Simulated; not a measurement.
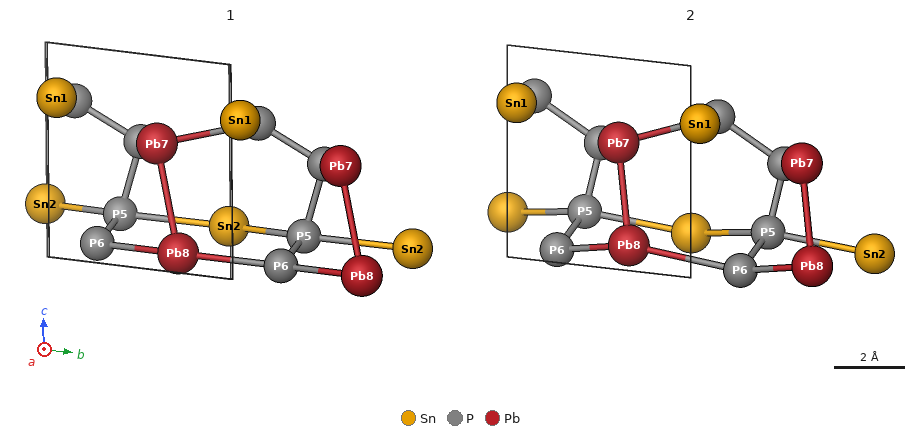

Two geometries of a crystal of SnP2Pb (built on the VO2F-9 type type), drawn at one scale. One is the start of a relaxation, the other its converged end. Style: ball-and-stick. Shown: the cell of the calculation, repeated 1 × 2 × 1 with one cell outlined, along the a axis.

These are results of DFT, PBEsol, plane waves, PAW, not measurements. Set-up: plane-wave cutoff 420 eV; k-point mesh 4 × 4 × 4; occupations fermi dirac; smearing width 0.05 eV; no spin polarisation; cell and atoms relaxed; force threshold 0.01 eV/Å; at most 120 steps.

### Which of the two is the end point?

Structure 1 is the relaxed one. Case: shaken. A Pb atom moves most relative to the cell: 0.32 Å roughly along [−1 2 −1]. Largest moves by element: Pb 0.32 Å, P 0.31 Å, Sn 0.23 Å. Cell: a 5.723 → 5.864 Å (+2.5 %), b 5.802 → 5.860 Å (+1.0 %), c 6.182 → 6.268 Å (+1.4 %), α 100.6° → 101.7°, β 101.6° → 101.8°, γ 65.4° → 64.0°. Volume +3.4 %. Some distances before and after: P–Pb 2.504 → 2.824 Å, P–Pb 3.414 → 3.101 Å, P–P 1.903 → 2.205 Å, Pb–Pb 2.960 → 3.209 Å. Among the angles between lasting bonds that change: P–P–P 120.5° → 103.1°, P–P–Pb 121.3° → 104.7°, Sn–P–P 118.2° → 104.6°. The space group (tolerance 0.01 Å) goes from P1 (No. 1) to Cc (No. 9). The energy falls by 184 meV per atom in 6 accepted moves (7 points after the start). The largest force component goes from 5.5 to 0.0037 eV/Å. The pressure goes from 7.58 to 0.01 GPa. The SCF was repeated once at an unchanged geometry on a basis and grid sized afresh for the cell, which shifted the energy by 0.2 meV per atom at most. Cost: 41 s on 4 threads of Arm Neoverse V2 (shared host), peak memory 0.63 GiB.
